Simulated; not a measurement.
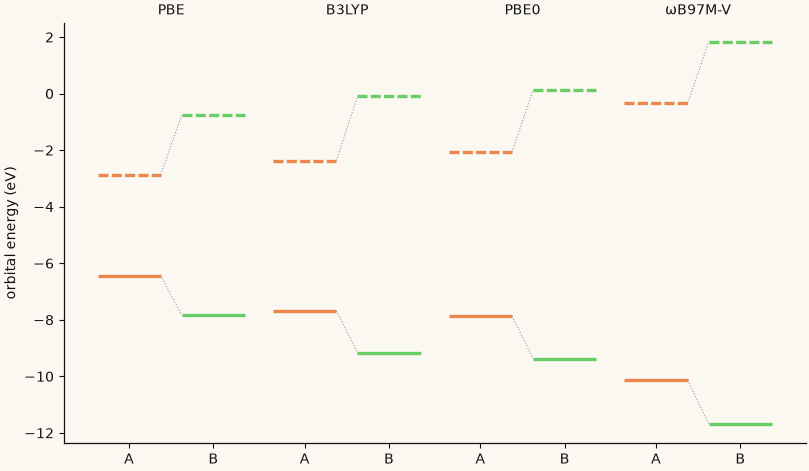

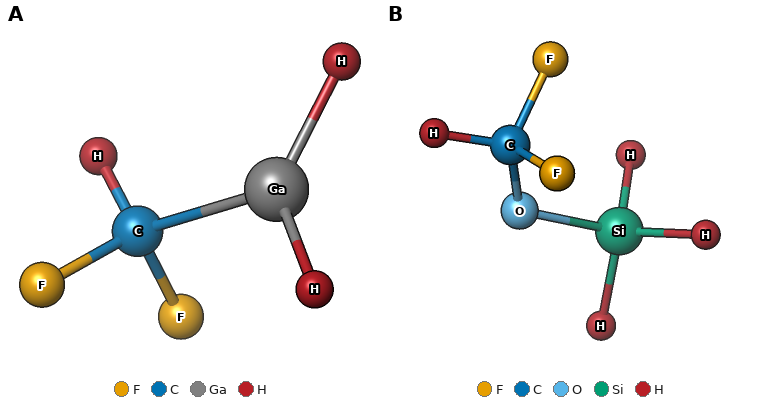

One change: A, CH₃F₂Ga (SMILES F[CH](F)[GaH2]), becomes B, CH₄F₂OSi (SMILES FC(F)O[SiH3]). GaH₂ on C is replaced by SiH₃O (bound through O). HOMO (solid) and LUMO (dashed) computed in def2-TZVPP at PBE0-D4/def2-TZVP geometries, both minima by their frequencies, gas phase. Empty levels above zero depend strongly on the basis.

Q: What does the change do to HOMO and LUMO?

A: PBE: the HOMO falls by 1.40 eV, the LUMO rises by 2.12 eV, and the separation goes from 3.57 to 7.09 eV. B3LYP: the HOMO falls by 1.47 eV, the LUMO rises by 2.28 eV, and the separation goes from 5.32 to 9.07 eV. PBE0: the HOMO falls by 1.50 eV, the LUMO rises by 2.19 eV, and the separation goes from 5.82 to 9.50 eV. ωB97M-V: the HOMO falls by 1.55 eV, the LUMO rises by 2.17 eV, and the separation goes from 9.80 to 13.52 eV.

Q: Do the functionals agree on the effect?

A: They agree on the direction for both levels; the HOMO shift lies between −1.55 and −1.40 eV and the LUMO shift between 2.12 and 2.28 eV, while the separations themselves differ by up to 6.4 eV between functionals.

Caveats: one conformer of each flexible molecule.
